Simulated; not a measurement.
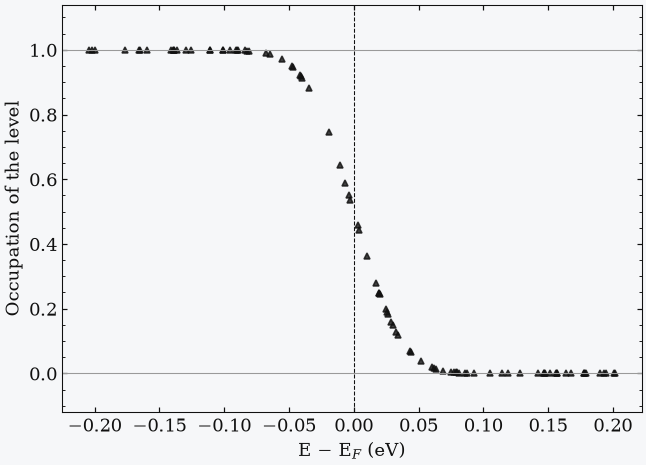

Occupations of the one-electron levels of the k mesh against their energy, from a run on FeSb, space group Fm-3m, 4 atoms in the cell, with the program.

Name the smearing function and its width.

Answer. Gaussian smearing with a width of 0.041 eV. The occupations stay between 0 and 1 and die off fast, as an error function; the slope at the Fermi level is 1/(√π × width).

Timing: the run behind this (4 atoms in its input) took 6.8 min of wall time on one thread of Intel Xeon Platinum 8259CL (Skylake/Cascade Lake), with a peak memory of 1.3 GiB. The host was shared, and the program was a development build.
